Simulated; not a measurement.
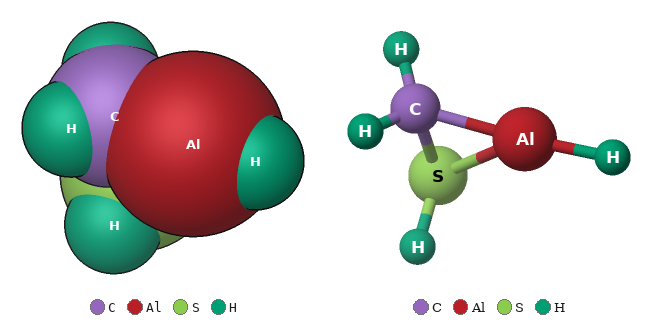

Both panels show the same species.

The species has charge +1 and is a spin singlet. The geometry was computed by an optimisation with PBE0-D4/def2-TZVP. No frequency run is at hand to confirm it as a minimum.

> Which formula does it have?

CH4AlS(+), 7 atoms: 1 carbon, 4 hydrogen, 1 aluminium and 1 sulfur.

> What is the point group of this geometry?

C1.

> Count the bonded pairs by element.

2 C–H, 1 C–Al, 1 Al–S, 1 Al–H, 1 C–S, 1 S–H. Sticks follow a distance rule.

The PBE0-D4/def2-TZVP run behind this (7 atoms in its input) took 20 s (wall time) on 2 threads of Arm Neoverse V2. The host was shared with other jobs. The program was a development build.
